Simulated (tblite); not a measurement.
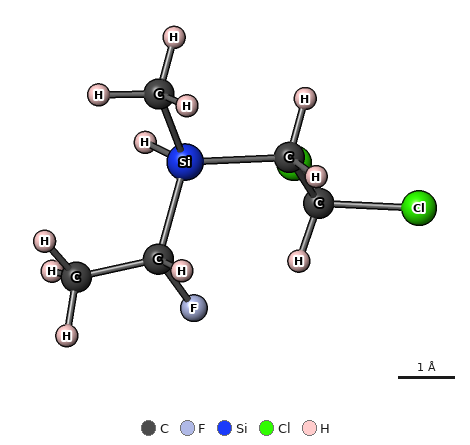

Figure 1. The starting structure (ball-and-stick view, seen at a tilt). Bond lengths as drawn: C–C 1.50 to 1.53 Å, C–Cl 1.79 to 1.80 Å, C–F 1.38 Å, C–H 1.09 to 1.11 Å, C–Si 1.86 to 1.89 Å and H–Si 1.48 Å.

Geometry relaxation, with input and output: C$_{5}$H$_{11}$Cl$_{2}$FSi

The run: geometry relaxation of C$_{5}$H$_{11}$Cl$_{2}$FSi. Method and program: GFN2-xTB geometry optimisation, gas phase (tblite 0.8.0).

It belongs to a series of runs on one base structure; here: constitutional isomer.

The input
```
{"job": {"kind": "relax", "xc": "GFN2-xTB", "basis": "xTB"}, "charge": 0, "multiplicity": 1}
C     -2.656200    -0.399700     0.105800
C     -1.256500    -0.343900     0.652500
F     -0.871500    -1.629400     0.974700
Si     0.061100     0.357500    -0.491400
C     -0.152700     2.193200    -0.652100
C      1.780600    -0.033500     0.193100
C      2.180100    -1.506600     0.232000
Cl     3.659500    -1.696100     1.238600
Cl     2.533300    -2.147100    -1.396900
H     -3.344600    -0.848900     0.845600
H     -3.041900     0.600000    -0.142900
H     -2.718900    -1.022200    -0.792300
H     -1.253000     0.217600     1.610200
H     -0.068500    -0.256600    -1.834700
H     -0.064700     2.701300     0.312700
H      0.605900     2.612800    -1.314600
H     -1.133800     2.438700    -1.071300
H      1.800000     0.370800     1.214000
H      2.520800     0.545100    -0.374800
H      1.415800    -2.142400     0.689000
```

The first line tells a small driver script what to run in tblite; the rest is the geometry in Å.

Machine: 1 CPU thread, shared host.

Run as:
```bash
OMP_NUM_THREADS=1 python <driver script> task.json out
```

Log
```
step      E/eV     max force
  0    -867.00075    1.561
  1    -867.07100    0.671
  2    -867.09081    0.422
  3    -867.10384    0.433
  4    -867.11810    0.263
  5    -867.12457    0.165
  6    -867.12799    0.125
  7    -867.12989    0.111
  8    -867.13160    0.112
  9    -867.13316    0.106
 10    -867.13444    0.099
 11    -867.13545    0.081
 12    -867.13624    0.067
 13    -867.13690    0.063
 14    -867.13759    0.066
 15    -867.13834    0.074
 16    -867.13910    0.087
 17    -867.13979    0.081
 18    -867.14049    0.065
 19    -867.14126    0.068
 20    -867.14198    0.066
 21    -867.14244    0.052
 22    -867.14267    0.034
 23    -867.14284    0.037
 24    -867.14307    0.042
 25    -867.14332    0.040
 26    -867.14355    0.032
 27    -867.14373    0.029
 28    -867.14394    0.042
 29    -867.14422    0.055
 30    -867.14454    0.052
 31    -867.14486    0.041
 32    -867.14516    0.035
 33    -867.14544    0.039
 34    -867.14570    0.044
 35    -867.14594    0.040
 36    -867.14614    0.035
 37    -867.14632    0.028
 38    -867.14648    0.029
 39    -867.14660    0.021
 40    -867.14669    0.021
 41    -867.14676    0.019
 42    -867.14682    0.019
 43    -867.14685    0.017
 44    -867.14687    0.014
 45    -867.14689    0.011
 46    -867.14690    0.008
```

Trajectory as extended XYZ (Å, eV, eV/Å), 5 of the 47 frames kept, from step=0 to step=46
```
20
Properties=species:S:1:pos:R:3:forces:R:3 step=0 energy=-867.00075
C    -2.6562   -0.3997    0.1058   -1.1210  -0.0230  -0.0740
C    -1.2565   -0.3439    0.6525   -0.2900   0.3330   0.6580
F    -0.8715   -1.6294    0.9747    0.0750  -0.5170   0.2890
Si    0.0611    0.3575   -0.4914    0.3370  -0.7040  -1.3520
C    -0.1527    2.1932   -0.6521   -0.1630   1.0530  -0.0170
C     1.7806   -0.0335    0.1931    0.4210  -0.0970   0.1970
C     2.1801   -1.5066    0.2320    0.0280   0.4620   0.1100
Cl    3.6595   -1.6961    1.2386   -0.1190  -0.0270  -0.1160
Cl    2.5333   -2.1471   -1.3969   -0.1690   0.2000   0.2800
H    -3.3446   -0.8489    0.8456    0.3190   0.2130  -0.2500
H    -3.0419    0.6000   -0.1429    0.3020  -0.3400   0.1240
H    -2.7189   -1.0222   -0.7923    0.1950   0.1640   0.1460
H    -1.2530    0.2176    1.6102   -0.0940  -0.2700  -0.1450
H    -0.0685   -0.2566   -1.8347   -0.0350   0.0030   0.1980
H    -0.0647    2.7013    0.3127   -0.0450  -0.0160  -0.2220
H     0.6059    2.6128   -1.3146   -0.1830  -0.0130   0.1230
H    -1.1338    2.4387   -1.0713    0.2950   0.0150   0.1220
H     1.8000    0.3708    1.2140    0.1900  -0.2540  -0.0670
H     2.5208    0.5451   -0.3748   -0.0590  -0.2700   0.1310
H     1.4158   -2.1424    0.6890    0.1160   0.0880  -0.1360
20
Properties=species:S:1:pos:R:3:forces:R:3 step=12 energy=-867.13624
C    -2.6760   -0.4094    0.1074    0.0240   0.0020   0.0070
C    -1.2623   -0.3650    0.6634    0.0390   0.0060  -0.0130
F    -0.8958   -1.6659    1.0243    0.0050   0.0400  -0.0170
Si    0.0729    0.3291   -0.5617   -0.0450   0.0150   0.0470
C    -0.1526    2.2154   -0.6697    0.0060  -0.0080   0.0120
C     1.7960   -0.0243    0.2032   -0.0220   0.0450   0.0110
C     2.1790   -1.4809    0.2471   -0.0070   0.0300   0.0040
Cl    3.6630   -1.7054    1.2256    0.0190  -0.0230  -0.0270
Cl    2.4867   -2.0937   -1.3904   -0.0510  -0.0020   0.0270
H    -3.3581   -0.8433    0.8353   -0.0050  -0.0110   0.0240
H    -3.0075    0.5970   -0.1272    0.0200   0.0130  -0.0210
H    -2.7076   -1.0158   -0.7934    0.0100   0.0150  -0.0260
H    -1.2609    0.1911    1.6110    0.0110  -0.0250  -0.0230
H    -0.0869   -0.3127   -1.8678    0.0000  -0.0410  -0.0150
H    -0.0628    2.6917    0.3028   -0.0020  -0.0180   0.0180
H     0.5954    2.6629   -1.3162    0.0040  -0.0310  -0.0140
H    -1.1256    2.4795   -1.0718    0.0070  -0.0310  -0.0010
H     1.8203    0.3547    1.2263   -0.0200   0.0090   0.0310
H     2.5611    0.5209   -0.3498    0.0050   0.0140  -0.0010
H     1.4166   -2.1155    0.6984    0.0020   0.0010  -0.0240
20
Properties=species:S:1:pos:R:3:forces:R:3 step=23 energy=-867.14284
C    -2.6618   -0.4053    0.1011   -0.0120   0.0020   0.0000
C    -1.2497   -0.3707    0.6604   -0.0290   0.0010   0.0010
F    -0.8850   -1.6717    1.0171   -0.0140  -0.0060   0.0000
Si    0.0764    0.3186   -0.5653   -0.0160   0.0070  -0.0140
C    -0.1516    2.2010   -0.6719    0.0000   0.0090  -0.0060
C     1.7925   -0.0049    0.2218   -0.0030   0.0100  -0.0040
C     2.1673   -1.4629    0.2526   -0.0140   0.0090  -0.0090
Cl    3.6738   -1.7191    1.1823    0.0250   0.0010  -0.0030
Cl    2.4141   -2.0723   -1.3959   -0.0080  -0.0060  -0.0070
H    -3.3492   -0.8377    0.8264    0.0060   0.0060  -0.0150
H    -2.9814    0.6062   -0.1315    0.0040  -0.0110   0.0040
H    -2.6962   -1.0036   -0.8060    0.0130   0.0090   0.0150
H    -1.2477    0.1825    1.6084    0.0080  -0.0120   0.0050
H    -0.0859   -0.3577   -1.8562    0.0190   0.0260   0.0180
H    -0.0602    2.6699    0.3044   -0.0010   0.0000  -0.0050
H     0.5976    2.6460   -1.3181   -0.0030   0.0010  -0.0090
H    -1.1248    2.4657   -1.0718    0.0010  -0.0130  -0.0080
H     1.8009    0.3709    1.2469   -0.0020  -0.0270   0.0110
H     2.5596    0.5470   -0.3213    0.0120  -0.0010   0.0000
H     1.4062   -2.0912    0.7134    0.0130  -0.0050   0.0250
20
Properties=species:S:1:pos:R:3:forces:R:3 step=34 energy=-867.14570
C    -2.6595   -0.3975    0.0994   -0.0220  -0.0010  -0.0190
C    -1.2507   -0.3754    0.6659   -0.0290  -0.0080  -0.0080
F    -0.8995   -1.6843    1.0051    0.0270  -0.0160   0.0030
Si    0.0787    0.3197   -0.5530    0.0130   0.0150  -0.0390
C    -0.1549    2.1995   -0.6810   -0.0050   0.0100   0.0010
C     1.7917   -0.0047    0.2395   -0.0050   0.0070   0.0000
C     2.1703   -1.4613    0.2555   -0.0220   0.0030  -0.0010
Cl    3.7110   -1.7108    1.1290    0.0220  -0.0080   0.0020
Cl    2.3552   -2.0798   -1.3970    0.0080   0.0010  -0.0090
H    -3.3566   -0.8330    0.8132    0.0170   0.0110   0.0010
H    -2.9755    0.6142   -0.1343    0.0080   0.0130   0.0160
H    -2.6837   -0.9913   -0.8104   -0.0080  -0.0060  -0.0080
H    -1.2427    0.1633    1.6221   -0.0140   0.0060   0.0020
H    -0.0612   -0.3442   -1.8519   -0.0140   0.0000   0.0150
H    -0.0666    2.6802    0.2893   -0.0040   0.0160  -0.0030
H     0.5905    2.6409   -1.3343    0.0070  -0.0110   0.0060
H    -1.1286    2.4527   -1.0866   -0.0100  -0.0060   0.0050
H     1.7915    0.3517    1.2715    0.0150   0.0010   0.0020
H     2.5598    0.5570   -0.2920    0.0020  -0.0010   0.0050
H     1.4255   -2.0861    0.7467    0.0120  -0.0250   0.0290
20
Properties=species:S:1:pos:R:3:forces:R:3 step=46 energy=-867.14690
C    -2.6612   -0.3952    0.0945    0.0010   0.0020  -0.0010
C    -1.2530   -0.3789    0.6625    0.0020   0.0010   0.0000
F    -0.8961   -1.6886    0.9952   -0.0040   0.0030  -0.0020
Si    0.0812    0.3232   -0.5482   -0.0050  -0.0010   0.0060
C    -0.1582    2.2021   -0.6834    0.0010   0.0030  -0.0010
C     1.7916   -0.0080    0.2499    0.0030   0.0000   0.0000
C     2.1739   -1.4642    0.2608    0.0040  -0.0030   0.0020
Cl    3.7360   -1.7075    1.1024   -0.0020   0.0040  -0.0030
Cl    2.3313   -2.0828   -1.3945    0.0010  -0.0040   0.0030
H    -3.3583   -0.8291    0.8086   -0.0020  -0.0010  -0.0010
H    -2.9694    0.6211   -0.1304   -0.0060   0.0030   0.0010
H    -2.6910   -0.9837   -0.8185    0.0010   0.0010  -0.0030
H    -1.2505    0.1552    1.6215    0.0020  -0.0040  -0.0010
H    -0.0620   -0.3390   -1.8465   -0.0040  -0.0050  -0.0040
H    -0.0731    2.6951    0.2809    0.0010  -0.0040   0.0050
H     0.5870    2.6380   -1.3403    0.0050   0.0030   0.0000
H    -1.1327    2.4474   -1.0924   -0.0030  -0.0040   0.0000
H     1.7934    0.3445    1.2832    0.0010   0.0040   0.0000
H     2.5605    0.5550   -0.2792    0.0020   0.0030  -0.0020
H     1.4454   -2.0938    0.7709    0.0010  -0.0010   0.0010
```

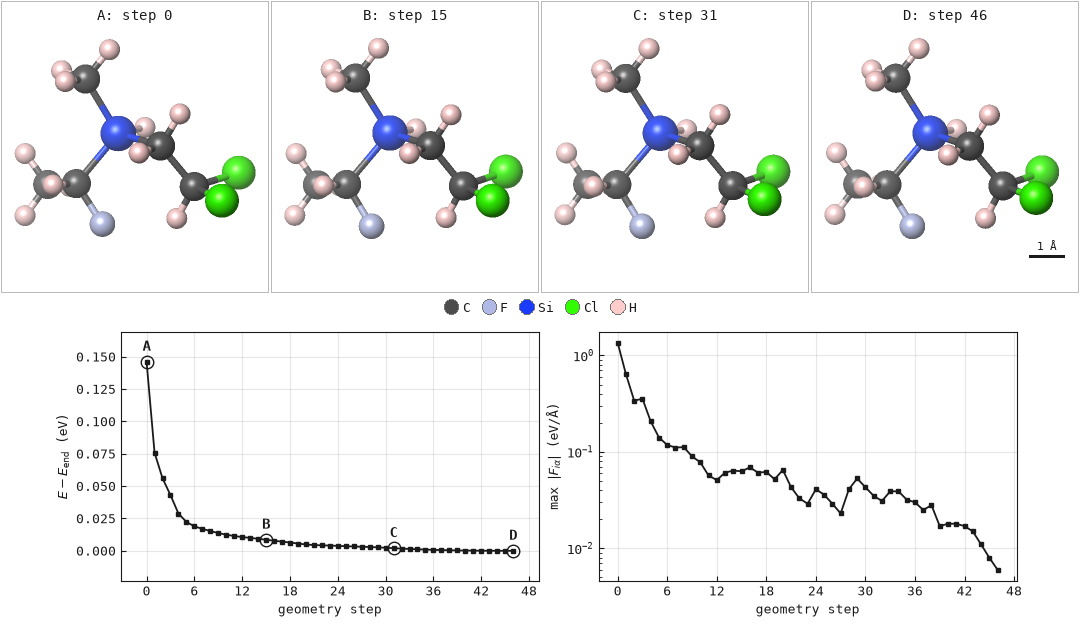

Figure 2. Frames of the relaxation (ball-and-stick view, seen at a tilt) above the curves, on which the letters mark them (steps are counted from 0).

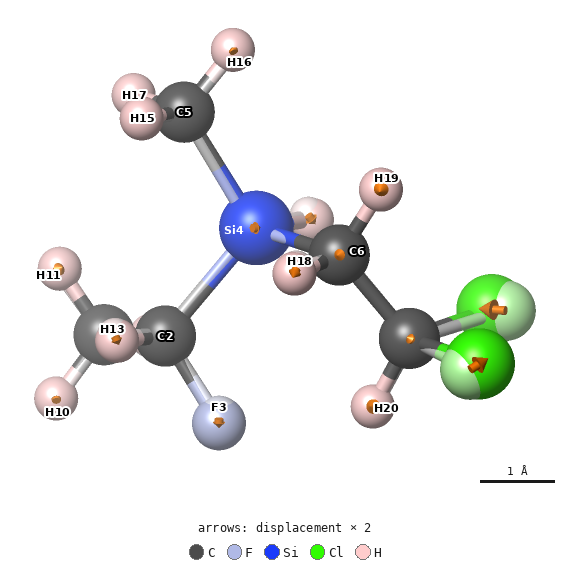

Figure 3. Start (faint) and end (solid) with the displacements as orange arrows, magnified 2 times (ball-and-stick view, seen at a tilt). The two geometries are laid on each other by the best rigid fit. The energy falls by 0.146 eV in 46 geometry steps. The largest force component goes from 1.4 to 0.006 eV/Å. The atom that moves furthest after the best rigid fit is Cl9 (0.21 Å). Largest moves by element: Cl 0.21 Å, H 0.10 Å, Si 0.07 Å, F 0.07 Å, C 0.06 Å. Among the contacts that change: C2–Si4 1.881 → 1.934 Å, Si4–C5 1.855 → 1.899 Å, Si4–C6 1.892 → 1.916 Å, C6–C7 1.527 → 1.506 Å. Among the angles that change: Si4–C6–H18 106.0° → 109.9°, Si4–C6–C7 116.5° → 113.4°, C5–Si4–H14 108.7° → 111.8°. (Atoms are counted from 1 in the order of the input.)

Key numbers

```json
{"quantity": "outcome", "value": "converged"}
{"quantity": "total energy", "value": "−867.1469 eV"}
{"quantity": "wall time", "value": "0.86 s"}
{"quantity": "peak memory", "value": "0.18 GiB"}
```

Hardware: one thread of Arm Neoverse N1. The machine was shared with other jobs.
